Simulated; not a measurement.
# Dielectric screening across CsPbCl₃ (001), CsCl faces, 2 units

CsPbCl₃ (001), CsCl faces, 2 units in a weak electric field along the normal (PBE in the unnamed code), with the atoms held in place. The curve is the change of the local field over that of the applied one, averaged over planes and then over 5.6 Å along z; ticks mark the 7 atomic layers.

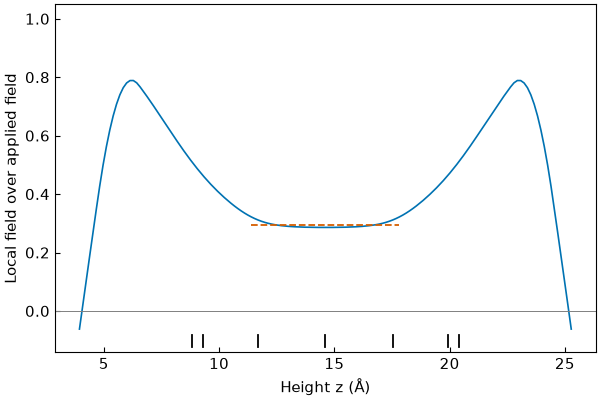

In the middle it averages 0.29 of the applied field (dashed), whose inverse, about 3.4, is a rough figure for the permittivity of the interior across the layers, from the electrons alone since the atoms are held.

Unless a measurement is named, the values are calculated.

Wall times in the study that this comes from, which may hold more runs than are used here (unnamed code, SCF, PBE, Cs3Pb2Cl7, 12 atoms, k-mesh 6×6×1, cutoff 420 eV): 2 runs, 19 s each, on 4 threads of Arm Neoverse V2, shared host.
